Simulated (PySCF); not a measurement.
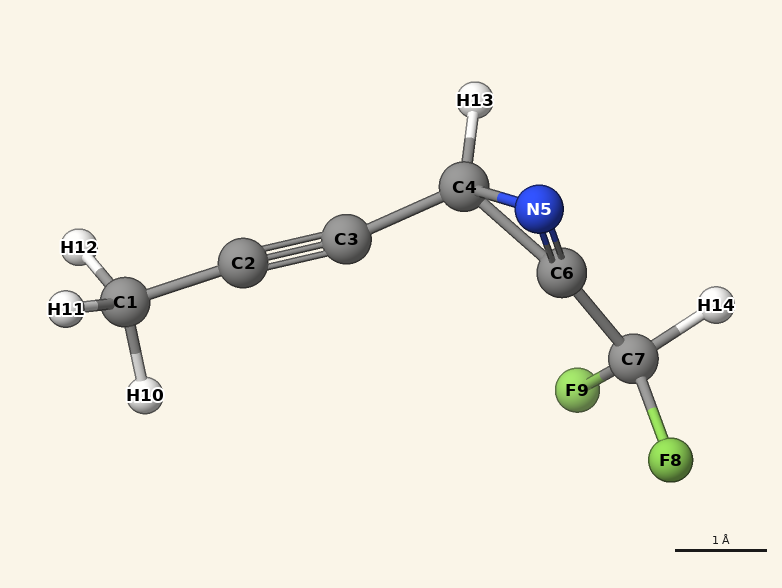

Atoms carry their numbers in the input. Geometry: a frame of a GFN2-xTB molecular-dynamics simulation, not a minimum.

Give the bond lengths.

```
  bond  length (Å)   order
 C1–C2       1.392  single
C1–H10       1.136  single
C1–H11       1.089  single
C1–H12       1.125  single
 C2–C3       1.183  triple
 C3–C4       1.433  single
 C4–N5       1.453  single
 C4–C6       1.454  single
C4–H13       1.191  single
 N5–C6       1.241  double
 C6–C7       1.433  single
 C7–F8       1.332  single
 C7–F9       1.410  single
C7–H14       1.114  single
```

The PBE0/pcSseg-1 NMR shielding run behind this (14 atoms in its input) took 64 s (wall time) on one thread (processor not recorded).
